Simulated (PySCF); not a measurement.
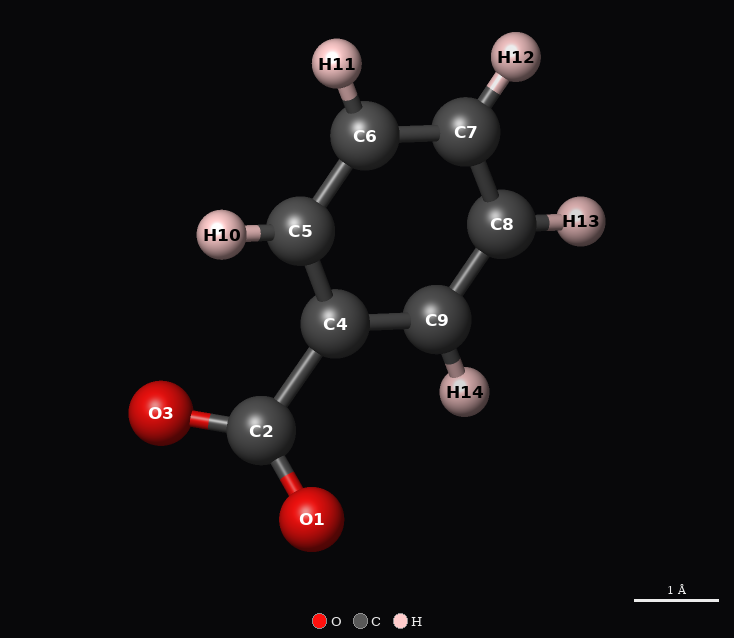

The species has charge −1 and is a spin singlet. Geometry: an image of a reaction path computed with GFN2-xTB, not a minimum.

Give the bond lengths.

| bond | length (Å) | order |
| --- | --- | --- |
| O1–C2 | 1.239 | delocalised |
| C2–O3 | 1.239 | delocalised |
| C2–C4 | 1.560 | single |
| C4–C5 | 1.389 | aromatic |
| C4–C9 | 1.389 | aromatic |
| C5–C6 | 1.384 | aromatic |
| C5–H10 | 1.082 | single |
| C6–C7 | 1.386 | aromatic |
| C6–H11 | 1.084 | single |
| C7–C8 | 1.385 | aromatic |
| C7–H12 | 1.084 | single |
| C8–C9 | 1.384 | aromatic |
| C8–H13 | 1.085 | single |
| C9–H14 | 1.081 | single |

Time and hardware: the PBE0/pcSseg-1 NMR shielding run behind this (14 atoms in its input) needed 56 s of wall time on one thread of Intel Xeon at 2.5 GHz, with a peak memory of 0.81 GiB. The host was shared with other jobs.
